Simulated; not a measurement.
# Dielectric response of BaO (110) films, part 2 of 5

How well do thin rocksalt BaO (110) films screen a perpendicular field?

Plane-wave DFT, PBE, built-in PAW (the session's first sound run).

So far. Step 2 (Relaxing the film, 10 atoms, units 5): The gap is 1.38 eV, with the valence edge 2.60 eV and the conduction edge 1.22 eV under the upper vacuum level.

## 3. The relaxed film, single point, 10 atoms, units 5

The film was relaxed beforehand; a single point on the relaxed positions gives its levels and potential.

Contents of input.yaml:

```yaml
crystal:
  lattice:
    - [3.91737157, 0.0, 0.0]
    - [0.0, 5.54, 0.0]
    - [0.0, 0.0, 25.8347431355]
  atoms:
    - { symbol: Ba, position: [0.5, 0.5, 0.3500243649] }
    - { symbol: O, position: [0.5, 0.0, 0.3574672427] }
    - { symbol: Ba, position: [0.0, 0.0, 0.4206558615] }
    - { symbol: O, position: [0.0, 0.5, 0.4161516178] }
    - { symbol: Ba, position: [0.5, 0.5, 0.5000000227] }
    - { symbol: O, position: [0.5, 0.0, 0.500000003] }
    - { symbol: Ba, position: [0.0, 0.0, 0.5793441362] }
    - { symbol: O, position: [0.0, 0.5, 0.5838483688] }
    - { symbol: Ba, position: [0.5, 0.5, 0.6499756306] }
    - { symbol: O, position: [0.5, 0.0, 0.6425327519] }
kpoints:
  mp_grid: { grid: [8, 6, 1] }
hamiltonian:
  xc: pbe
scf:
  occupations: { method: fixed }
  convergence: { dr2_threshold: 1.0e-09 }
efield:
  axis: 3
  dipole_correction: true
  ramp_position: 0.97
  ramp_width: 0.06
output:
  eigenvalues: true
  write_potential: true
  write_density: true
  volumetric_format: npy
```

Run with:

```console
$ dft run input.yaml --threads 8 --pin off --max-ram 12288MiB --backend cpu --events-out ev --progress --plain --runs-dir out
```

Numbers of over 12 decimals in the logs are rounded to 6 here.

Output:

```text
[...]
Crystal: 10 atoms, lattice volume = 560.672 Å³
Basis set: ecut = 420 eV, 10997 PW (Γ)
Bands: 50, of which v1, the nominal top of the filled ones, is band 40 counted from 1 (39 counted from 0)
Symmetry: 4 space group operations
k-points: 20 of 48
[...]
SCF iter   1: F=—  HF=-32595.589818 eV  |F-HF|=—  |Δ(HF+E_count)|=         —  Δρ=1.62e-3  dr2=3.12e-2  ethr=1.77e-3  p=0.000 e·Å  D=3.29e-8 V/Å  ΔV_dip=-0.00 eV  dr2_dipole=2.94e-13  V_vac-E_F(+/−)=2.88/2.88 eV  ⟨swp⟩=6.5  Hψ=4680  notcnv=0  defer=157
[...]
SCF iter  10: F=-32595.591493 eV  HF=-32595.591493 eV  |F-HF|=4.47e-10  |Δ(HF+E_count)|=   3.15e-9  Δρ=2.81e-7  dr2=5.00e-10  ethr=1.25e-12  p=0.000 e·Å  D=1.67e-7 V/Å  ΔV_dip=-0.00 eV  dr2_dipole=7.78e-17  V_vac-E_F(+/−)=2.60/2.60 eV  ⟨swp⟩=18.6  Hψ=6438  notcnv=0
SCF 1 converged in 10 iterations: F = -32595.591493 eV  dr2 = 5.00e-10
[...]
SCF converged after 10 iterations
Free energy (F): -32595.591493 eV
[...]
Internal energy: -32595.591493 eV  (E = F + TS)
E sigma→0 (E₀):  -32595.591493 eV
Fermi energy:    1.808826 eV
Dipole field:    D = 0.000000 V/Å  (p = 0.000001 e·Å, saw-weighted, corrected)
Work function:   Φ+ = 2.5969 eV   Φ− = 2.5968 eV
[...]
--- Band table (eV; the first three rows and the last of 20) ---
  k-point 0: bands = [... 36 lower, 1.3731, 1.4706, 1.5096, 1.7175, 3.1879, 3.3248, 3.5737, 4.4430, ... 6 higher]
  k-point 1: bands = [... 36 lower, 1.2337, 1.2942, 1.4012, 1.6926, 3.3109, 3.4366, 3.6301, 4.5762, ... 6 higher]
  k-point 2: bands = [... 36 lower, 0.8193, 1.2414, 1.3193, 1.6443, 3.5983, 3.7189, 3.7499, 4.7593, ... 6 higher]
  k-point 19: bands = [... 36 lower, 1.1667, 1.4201, 1.5886, 1.6836, 4.9438, 5.0055, 5.3838, 5.5877, ... 6 higher]
```

It took 12 s on 8 threads of Arm Neoverse V1, shared host; peak memory 1.7 GiB; 97 s of CPU time.

Numbers from this step:

```yaml
gap_on_the_k_mesh: 1.379 eV
dipole_along_the_normal: 5.39e-7 e·Å
electron_affinity_upper_face: 1.218 eV
```

Running mean over 1.959 Å of the planar mean; the ramp of the sawtooth is left out. Table of electron's electrostatic potential energy less the highest filled level by z:

```
z (Å)  electron's electrostatic potential energy less the highest filled level (eV)
    4                                                                          2.60
    5                                                                          2.59
    6                                                                          2.57
    7                                                                          2.33
    8                                                                        -0.246
    9                                                                         -3.91
   10                                                                         -5.10
   11                                                                         -4.13
   12                                                                         -3.78
   13                                                                         -4.29
   14                                                                         -3.73
   15                                                                         -4.25
   16                                                                         -5.05
   17                                                                         -3.59
   18                                                                         0.459
   19                                                                          2.42
   20                                                                          2.58
   21                                                                          2.59
   22                                                                          2.60
```

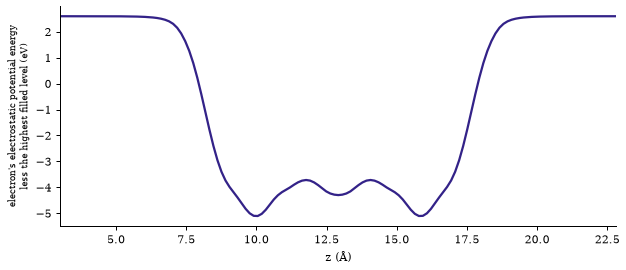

Electron's electrostatic potential energy less the highest filled level against z.

The gap is 1.38 eV, with the valence edge 2.60 eV and the conduction edge 1.22 eV under the upper vacuum level.

## 4. Atoms held, 10 atoms, units 5, field 0.05 V/Å

A sawtooth potential applies the field, turning back in the middle of the vacuum. With the dipole correction the typed value is the field outside the slab. The induced dipole is small, so the SCF threshold is tight.

Changes to input.yaml since step 3:

```diff
@@ -22,3 +22,3 @@
   occupations: { method: fixed }
-  convergence: { dr2_threshold: 1.0e-09 }
+  convergence: { dr2_threshold: 1.0e-10 }
 efield:
@@ -28,4 +28,4 @@
   ramp_width: 0.06
+  amplitude: 0.05
 output:
-  eigenvalues: true
   write_potential: true
```

Output:

```text
[...]
Crystal: 10 atoms, lattice volume = 560.672 Å³
Basis set: ecut = 420 eV, 10997 PW (Γ)
Bands: 50, of which v1, the nominal top of the filled ones, is band 40 counted from 1 (39 counted from 0)
Symmetry: 4 space group operations
k-points: 20 of 48
[...]
SCF iter   1: F=—  HF=-32612.784472 eV  |F-HF|=—  |Δ(HF+E_count)|=         —  Δρ=8.58e-2  dr2=6.17e1  ethr=3.10e-3  p=0.068 e·Å  D=2.19e-2 V/Å  ΔV_dip=-0.57 eV  dr2_dipole=6.76e-4  V_vac-E_F(+/−)=12.71/12.10 eV  ⟨swp⟩=8.2  Hψ=4660  notcnv=0  defer=157
[...]
SCF iter  16: F=-32595.592793 eV  HF=-32595.592793 eV  |F-HF|=0.00e0  |Δ(HF+E_count)|=  1.86e-10  Δρ=1.20e-7  dr2=5.06e-11  ethr=1.00e-12  p=0.052 e·Å  D=1.68e-2 V/Å  ΔV_dip=-0.43 eV  dr2_dipole=1.39e-13  V_vac-E_F(+/−)=2.95/2.20 eV  ⟨swp⟩=20.9  Hψ=6072  notcnv=0
SCF 1 converged in 16 iterations: F = -32595.592793 eV  dr2 = 5.06e-11
[...]
SCF converged after 16 iterations
[...]
Free energy (F): -32595.592793 eV
[...]
Internal energy: -32595.592793 eV  (E = F + TS)
E sigma→0 (E₀):  -32595.592793 eV
Fermi energy:    1.813170 eV
Dipole field:    D = 0.016789 V/Å  (p = 0.052021 e·Å, saw-weighted, corrected)
Work function:   not extracted (applied field tilts the vacuum); planar V_es + V_field profile in the machine report
[...]
--- Band table (eV; the first three rows and the last of 20) ---
  k-point 0: bands = [... 36 lower, 1.3744, 1.4497, 1.5311, 1.7196, 3.1260, 3.3810, 3.5730, 4.3605, ... 6 higher]
  k-point 1: bands = [... 36 lower, 1.2393, 1.2919, 1.4044, 1.6947, 3.2468, 3.4946, 3.6300, 4.4882, ... 6 higher]
  k-point 2: bands = [... 36 lower, 0.8206, 1.2391, 1.3206, 1.6464, 3.5395, 3.7344, 3.7877, 4.7315, ... 6 higher]
  k-point 19: bands = [... 36 lower, 1.1642, 1.4151, 1.5908, 1.6883, 4.8997, 5.0486, 5.3771, 5.5883, ... 6 higher]
```

The job ended after 16 s (8 threads; peak memory 1.6 GiB).

Numbers from this step:

```yaml
gap_on_the_k_mesh: 1.313 eV
dipole_along_the_normal: 0.05202 e·Å
```

The dipole is 0.0520 e·Å, and the gap on the mesh 1.313 eV.

## 5. Single point, 10 atoms, units 5, field -0.05 V/Å

Changes to input.yaml since step 4:

```diff
@@ -28,3 +28,3 @@
   ramp_width: 0.06
-  amplitude: 0.05
+  amplitude: -0.05
 output:
```

Output:

```text
[...]
Crystal: 10 atoms, lattice volume = 560.672 Å³
Basis set: ecut = 420 eV, 10997 PW (Γ)
Bands: 50, of which v1, the nominal top of the filled ones, is band 40 counted from 1 (39 counted from 0)
Symmetry: 4 space group operations
k-points: 20 of 48
[...]
k-point 0: bands = [... 36 lower, 1.3744, 1.4497, 1.5311, 1.7196, 3.1260, 3.3810, 3.5730, 4.3605, ... 6 higher]
  k-point 1: bands = [... 36 lower, 1.2393, 1.2919, 1.4044, 1.6947, 3.2468, 3.4946, 3.6300, 4.4882, ... 6 higher]
  k-point 2: bands = [... 36 lower, 0.8206, 1.2391, 1.3206, 1.6464, 3.5395, 3.7344, 3.7877, 4.7315, ... 6 higher]
  k-point 19: bands = [... 36 lower, 1.1642, 1.4151, 1.5908, 1.6883, 4.8997, 5.0486, 5.3771, 5.5883, ... 6 higher]
[key lines of the parts left out:]
SCF converged after 16 iterations
Free energy (F): -32595.592793 eV
Fermi energy:    1.813171 eV
Dipole field:    D = -0.016789 V/Å  (p = -0.052020 e·Å, saw-weighted, corrected)
```

Elapsed: 16 s, on 8 threads; peak memory 1.6 GiB.

The dipole is -0.0520 e·Å, and the gap on the mesh 1.313 eV.

## 6. Response with the atoms held, 10 atoms, units 5

This step: plane-wave DFT, PBE, built-in PAW; response to a field along the normal, atoms held.

The two fields give this film's response with the atoms held: the electronic part.

This step gave:

```yaml
equivalent_conductor_thickness_p_eps_0ae: 8.675 Å
distance_between_the_outer_atoms: 7.749 Å
thickness: 9.793 Å
```

Local field over the applied field, running mean. From the potentials at -0.05 and 0.05 V/Å; running mean over 1.959 Å, taken twice. The local field over applied field by z:

| z (Å) | local field over applied field |
| --- | --- |
| 6 | 0.928 |
| 8 | 0.467 |
| 10 | 0.159 |
| 12 | 0.250 |
| 14 | 0.247 |
| 16 | 0.158 |
| 18 | 0.518 |
| 20 | 0.943 |

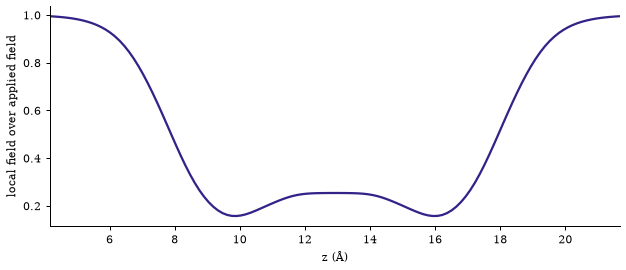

Local field over applied field against z.

The induced electron density oscillates, so the rows of the table below give means over windows of 1 Å about each position, cut where the curve ends. Its maxima inside the range that stand out by 2 % of the span (Å: e/Å³ per V/Å): 8.0: 0.00304, 9.3: 9.2e-4, 10.2: -2.3e-4, 10.9: -3.4e-4, 12.2: 0.00111, 13.1: 1.1e-4, 14.4: 0.00104, 15.2: 7.3e-4, 16.1: 4.2e-4, 16.9: 1.1e-4. Its minima: 8.9: -1.1e-4, 9.8: -4.2e-4, 10.6: -7.3e-4, 11.5: -0.00104, 12.8: -1.1e-4, 13.6: -0.00111, 14.9: 3.4e-4, 15.6: 2.3e-4, 16.5: -9.2e-4, 17.8: -0.00304.

Electrons, planar mean, per unit field. The induced electron density by z; means over each step:

| z (Å) | induced electron density (e/Å³ per V/Å) |
| --- | --- |
| 5 | 8.4e-5 |
| 6 | 3.5e-4 |
| 7 | 0.00128 |
| 8 | 0.00263 |
| 9 | 5.8e-4 |
| 10 | -3.0e-4 |
| 11 | -6.6e-4 |
| 12 | 3.0e-4 |
| 13 | -1.4e-4 |
| 14 | 2.1e-6 |
| 15 | 5.8e-4 |
| 16 | 1.4e-4 |
| 17 | -8.4e-4 |
| 18 | -0.00261 |
| 19 | -0.00104 |
| 20 | -2.8e-4 |
| 21 | -6.6e-5 |

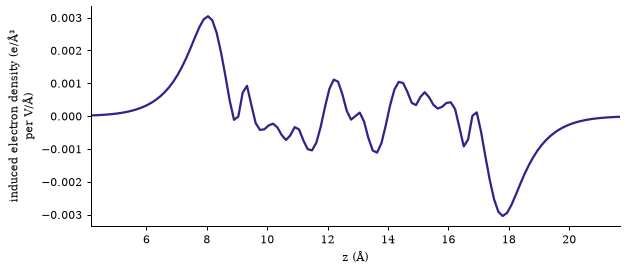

Induced electron density, plotted against z.

By hand: between -0.05 and 0.05 V/Å the dipole changes by 0.1040 e·Å, a slope of 1.040 e·Å²/V. A perfect conductor of thickness t has p = ε₀AEt, so t = 180.95 × 1.040 / 21.702 = 8.67 Å (e/ε₀ = 180.95 V·Å, A in Å²).

The induced dipole is that of a conductor 8.67 Å thick.

## 7. Relaxing in the field, 10 atoms, field 0.05 V/Å

This step: plane-wave DFT, PBE, built-in PAW.

Now the atoms may follow the field. A weak field makes forces of meV/Å to tens of meV/Å, so the force tolerance is set well below the usual one.

Changes to input.yaml since step 5:

```diff
@@ -28,3 +28,6 @@
   ramp_width: 0.06
-  amplitude: -0.05
+  amplitude: 0.05
+relax:
+  f_tol: 0.0006
+  max_steps: 70
 output:
```

Output:

```text
[...]
Crystal: 10 atoms, lattice volume = 560.672 Å³
Basis set: ecut = 420 eV, 10997 PW (Γ), exchange–correlation on 54×80×360 points (8 copies of the dense FFT grid, shifted against one another)
Bands: 50, of which v1, the nominal top of the filled ones, is band 40 counted from 1 (39 counted from 0)
Symmetry: 4 space group operations
k-points: 20 of 48
[...]
SCF iter   1: F=—  HF=-32612.783828 eV  |F-HF|=—  |Δ(HF+E_count)|=         —  Δρ=8.58e-2  dr2=6.17e1  ethr=3.10e-3  p=0.068 e·Å  D=2.19e-2 V/Å  ΔV_dip=-0.57 eV  dr2_dipole=6.76e-4  V_vac-E_F(+/−)=12.71/12.10 eV  ⟨swp⟩=8.2  Hψ=4660  notcnv=0  defer=157
[...]
SCF iter  16: F=-32595.592760 eV  HF=-32595.592760 eV  |F-HF|=4.37e-11  |Δ(HF+E_count)|=  1.42e-10  Δρ=1.16e-7  dr2=4.72e-11  ethr=1.00e-12  p=0.052 e·Å  D=1.68e-2 V/Å  ΔV_dip=-0.43 eV  dr2_dipole=1.79e-13  V_vac-E_F(+/−)=2.95/2.20 eV  ⟨swp⟩=6.2  Hψ=5689  notcnv=0
SCF 1 converged in 16 iterations: F = -32595.592760 eV  dr2 = 4.72e-11
[...]
relax step   1: F+E_penalty+E_count = -32595.59276028 eV  Δ(F+E_penalty+E_count) = +0.000e0 eV  max|allowed force component| = 3.314e-2 eV/Å  Δτ_max = 0.0000 Å  (16 SCF iters, accepted)
[...]
SCF iter  12: F=-32595.582552 eV  HF=-32595.582552 eV  |F-HF|=2.18e-11  |Δ(HF+E_count)|=  2.22e-10  Δρ=5.04e-8  dr2=1.05e-11  ethr=1.00e-12  p=0.134 e·Å  D=4.32e-2 V/Å  ΔV_dip=-1.12 eV  dr2_dipole=3.45e-14  V_vac-E_F(+/−)=2.54/2.47 eV  ⟨swp⟩=6.3  Hψ=5112  notcnv=0
SCF 2 converged in 12 iterations: F = -32595.582552 eV  dr2 = 1.05e-11
[...]
relax step   2: F+E_penalty+E_count = -32595.58255210 eV  Δ(F+E_penalty+E_count) = +1.021e-2 eV  max|allowed force component| = 2.342e-1 eV/Å  Δτ_max = 0.0373 Å  (12 SCF iters, rejected (line search))
SCF iter   1: F=—  HF=-32595.600187 eV  |F-HF|=—  |Δ(HF+E_count)|=         —  Δρ=1.05e-3  dr2=2.23e-2  ethr=2.99e-4  p=0.134 e·Å  D=4.32e-2 V/Å  ΔV_dip=-1.12 eV  dr2_dipole=1.05e-2  V_vac-E_F(+/−)=2.53/2.47 eV  ⟨swp⟩=5.2  Hψ=2092  notcnv=0  defer=160
[...]
SCF iter  11: F=-32595.593078 eV  HF=-32595.593078 eV  |F-HF|=1.75e-10  |Δ(HF+E_count)|=  5.60e-10  Δρ=1.67e-7  dr2=9.12e-11  ethr=1.00e-12  p=0.064 e·Å  D=2.08e-2 V/Å  ΔV_dip=-0.54 eV  dr2_dipole=6.19e-14  V_vac-E_F(+/−)=2.90/2.26 eV  ⟨swp⟩=6.9  Hψ=5177  notcnv=0
SCF 3 converged in 11 iterations: F = -32595.593078 eV  dr2 = 9.12e-11
relax step   3: F+E_penalty+E_count = -32595.59307762 eV  Δ(F+E_penalty+E_count) = -3.173e-4 eV  max|allowed force component| = 4.717e-3 eV/Å  Δτ_max = 0.0046 Å  (11 SCF iters, accepted)
[...]
relax step   4: F+E_penalty+E_count = -32595.59308066 eV  Δ(F+E_penalty+E_count) = -3.040e-6 eV  max|allowed force component| = 1.677e-3 eV/Å  Δτ_max = 0.0005 Å  (7 SCF iters, accepted)
[...]
relax step   5: F+E_penalty+E_count = -32595.59308134 eV  Δ(F+E_penalty+E_count) = -6.814e-7 eV  max|allowed force component| = 8.441e-4 eV/Å  Δτ_max = 0.0002 Å  (6 SCF iters, accepted)
SCF iter   1: F=—  HF=-32595.593082 eV  |F-HF|=—  |Δ(HF+E_count)|=         —  Δρ=4.92e-6  dr2=3.03e-7  ethr=2.25e-9  p=0.065 e·Å  D=2.09e-2 V/Å  ΔV_dip=-0.54 eV  dr2_dipole=2.17e-9  V_vac-E_F(+/−)=2.90/2.26 eV  ⟨swp⟩=2.0  Hψ=1620  notcnv=0  defer=135
[...]
SCF iter   6: F=-32595.593082 eV  HF=-32595.593082 eV  |F-HF|=1.09e-11  |Δ(HF+E_count)|=  3.27e-11  Δρ=1.08e-7  dr2=5.54e-11  ethr=1.00e-12  p=0.065 e·Å  D=2.09e-2 V/Å  ΔV_dip=-0.54 eV  dr2_dipole=7.30e-14  V_vac-E_F(+/−)=2.90/2.26 eV  ⟨swp⟩=6.6  Hψ=5003  notcnv=0
SCF 6 converged in 6 iterations: F = -32595.593082 eV  dr2 = 5.54e-11
relax step   6: F+E_penalty+E_count = -32595.59308152 eV  Δ(F+E_penalty+E_count) = -1.861e-7 eV  max|allowed force component| = 4.888e-4 eV/Å  Δτ_max = 0.0001 Å  (6 SCF iters, accepted)
NSCF: frozen V_eff on 20 k-points
[...]
SCF converged after 6 iterations
[...]
Free energy (F): -32595.593082 eV
[...]
Internal energy: -32595.593082 eV  (E = F + TS)
E sigma→0 (E₀):  -32595.593082 eV
Fermi energy:    1.808677 eV
Dipole field:    D = 0.020932 V/Å  (p = 0.064856 e·Å, saw-weighted, corrected)
Work function:   not extracted (applied field tilts the vacuum); planar V_es + V_field profile in the machine report
[...]
--- Forces (eV/Å), atoms counted from 1 ---
  atom   1  Ba     0.00000000    -0.00000000    -0.00013101
  atom   2  O      0.00000000     0.00000000     0.00002638
  atom   3  Ba     0.00000000    -0.00000000    -0.00009037
  atom   4  O      0.00000000     0.00000000     0.00048858
  atom   5  Ba     0.00000000    -0.00000000    -0.00016221
  atom   6  O      0.00000000    -0.00000000    -0.00021492
  atom   7  Ba     0.00000000    -0.00000000    -0.00016539
  atom   8  O      0.00000000     0.00000000     0.00048049
  atom   9  Ba     0.00000000    -0.00000000    -0.00023988
  atom  10  O      0.00000000     0.00000000     0.00000616
  max |Σ_I F_I| component: 2.17e-6 eV/Å
--- Band table (eV; the first three rows and the last of 20) ---
  k-point 0: bands = [... 36 lower, 1.3728, 1.4703, 1.5095, 1.7172, 3.1651, 3.3447, 3.5733, 4.3929, ... 6 higher]
  k-point 1: bands = [... 36 lower, 1.2335, 1.2941, 1.4009, 1.6924, 3.2870, 3.4577, 3.6297, 4.5223, ... 6 higher]
  k-point 2: bands = [... 36 lower, 0.8193, 1.2414, 1.3191, 1.6441, 3.5778, 3.7311, 3.7559, 4.7490, ... 6 higher]
  k-point 19: bands = [... 36 lower, 1.1665, 1.4199, 1.5883, 1.6836, 4.9373, 5.0137, 5.3835, 5.5876, ... 6 higher]
--- Relaxed structure (6 steps of the walk, 5 accepted, 0 SCFs on fresh bases) ---
  F+E_penalty+E_count = -32595.59308152 eV   max|allowed force component| = 4.888e-4 eV/Å
  atoms:
    - { symbol: Ba, position: [0.500000, 0.500000, 0.350140] }
    - { symbol: O, position: [0.500000, 0, 0.357312] }
    - { symbol: Ba, position: [0.0, 0, 0.420649] }
    - { symbol: O, position: [0.0, 0.500000, 0.416164] }
    - { symbol: Ba, position: [0.500000, 0.500000, 0.500155] }
    - { symbol: O, position: [0.500000, 0, 0.499829] }
    - { symbol: Ba, position: [0.0, 0, 0.579351] }
    - { symbol: O, position: [0.0, 0.500000, 0.583886] }
    - { symbol: Ba, position: [0.500000, 0.500000, 0.650117] }
    - { symbol: O, position: [0.500000, 0, 0.642396] }
```

Elapsed: 47 s, on 8 threads; peak memory 1.5 GiB.

No atom moved by 0.005 Å in the relaxation.

Numbers from this step:

| Property | Result |
| --- | --- |
| gap on the k-mesh | 1.356 eV |
| dipole along the normal | 0.06486 e·Å |

The relaxation took 6 steps and lowered the energy by 3.2e-4 eV; the largest force on the free atoms ends at 4.9e-4 eV/Å.

The dipole is 0.0649 e·Å, and the gap on the mesh 1.356 eV.

## 8. Relaxing in the field, 10 atoms, field -0.05 V/Å

The opposite sign, again from the field-free geometry; the difference of the two cancels what relaxes without a field.

Changes to input.yaml since step 7:

```diff
@@ -28,3 +28,3 @@
   ramp_width: 0.06
-  amplitude: 0.05
+  amplitude: -0.05
 relax:
```

Output:

```text
[...]
Crystal: 10 atoms, lattice volume = 560.672 Å³
Basis set: ecut = 420 eV, 10997 PW (Γ), exchange–correlation on 54×80×360 points (8 copies of the dense FFT grid, shifted against one another)
Bands: 50, of which v1, the nominal top of the filled ones, is band 40 counted from 1 (39 counted from 0)
Symmetry: 4 space group operations
k-points: 20 of 48
[...]
- { symbol: O, position: [0.500000, 0, 0.357607] }
    - { symbol: Ba, position: [0.0, 0, 0.420650] }
    - { symbol: O, position: [0.0, 0.500000, 0.416108] }
    - { symbol: Ba, position: [0.500000, 0.500000, 0.499847] }
    - { symbol: O, position: [0.500000, 0, 0.500179] }
    - { symbol: Ba, position: [0.0, 0, 0.579351] }
    - { symbol: O, position: [0.0, 0.500000, 0.583828] }
    - { symbol: Ba, position: [0.500000, 0.500000, 0.649858] }
    - { symbol: O, position: [0.500000, 0, 0.642691] }
[key lines of the parts left out:]
SCF converged after 6 iterations
Free energy (F): -32595.593082 eV
Fermi energy:    1.808669 eV
Dipole field:    D = -0.020930 V/Å  (p = -0.064851 e·Å, saw-weighted, corrected)
```

Elapsed: 52 s, on 8 threads; peak memory 1.5 GiB; 6.8 min of CPU time.

Hardly anything moved in the relaxation; the energy changed by under 0.2 meV an atom.

The relaxation took 7 steps and lowered the energy by 3.2e-4 eV; the largest force on the free atoms ends at 1.6e-4 eV/Å.

The dipole is -0.0649 e·Å, and the gap on the mesh 1.356 eV.

## 9. Response with the atoms relaxed, 10 atoms, units 5

This step: plane-wave DFT, PBE, built-in PAW; response to a field along the normal, atoms relaxed.

The two relaxed runs give the static response.

Numbers from this step:

- equivalent conductor thickness p/(ε₀AE): 10.81 Å
- distance between the outer atoms: 7.750 Å

Local field over the applied field, running mean. From the potentials at -0.05 and 0.05 V/Å; running mean over 1.959 Å, taken twice. Table of local field over applied field by z:

```csv
z (Å),local field over applied field
5,0.985
6,0.952
7,0.779
8,0.284
9,-0.137
10,0.0128
11,0.232
12,-0.0155
13,-0.202
14,0.0776
15,0.231
16,-0.0567
17,-0.123
18,0.388
19,0.840
20,0.958
21,0.988
```

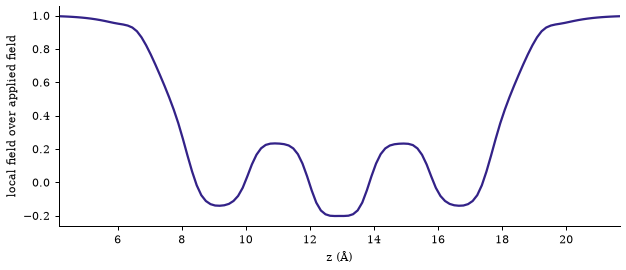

Local field over applied field, plotted against z.

The induced dipole is that of a conductor 10.81 Å thick.

(Part 2 of 5 ends here.)

[Logs are printed without paths, hosts, clocks, repeated set-up lines and the standing remarks that a program may print on its own settings, such as how far it seeks lower states.]

[Hosts, paths, dates, database ids (printed as entryN), source tags and the programs' standing remarks are cut or masked in the printed files.]

[Maps of the electrostatic potential energy from the program leave out the sawtooth potential of an applied field or a dipole correction, so their vacuum need not be flat; planar profiles and work functions include it.]
